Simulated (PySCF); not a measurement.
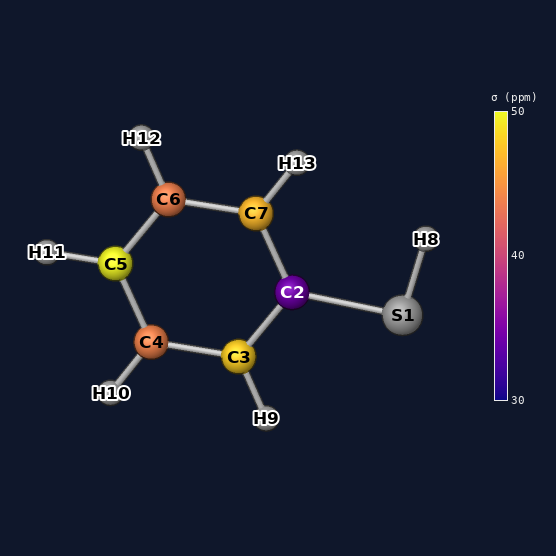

Atoms are coloured by their isotropic NMR shieldings (C only, the others grey). The computed structure is the end point of a PBE0-D3(BJ)/def2-SVP optimisation. No frequency run is at hand to confirm it as a minimum. Level of theory: GIAO ωB97X-D/pcSseg-2 NMR shielding, non-relativistic, gas phase (PySCF 2.14.0).

Q: Which C atom is the most shielded (lowest chemical shift)?

A: C5 (49.8 ppm).

Q: Which C atom is the least shielded (highest chemical shift)?

A: C2 (34.2 ppm).

Q: How wide is the range of C shifts?

A: 15.6 ppm.

List the isotropic NMR shieldings of the C atoms.

```json
{"atom": "C2", "σ (ppm)": "34.2"}
{"atom": "C3", "σ (ppm)": "48.0"}
{"atom": "C4", "σ (ppm)": "43.9"}
{"atom": "C5", "σ (ppm)": "49.8"}
{"atom": "C6", "σ (ppm)": "43.8"}
{"atom": "C7", "σ (ppm)": "47.0"}
```

Cost: the wB97X-D/pcSseg-2 NMR shielding run behind this (13 atoms in its input) needed 51 s of wall time on one thread (processor not recorded).
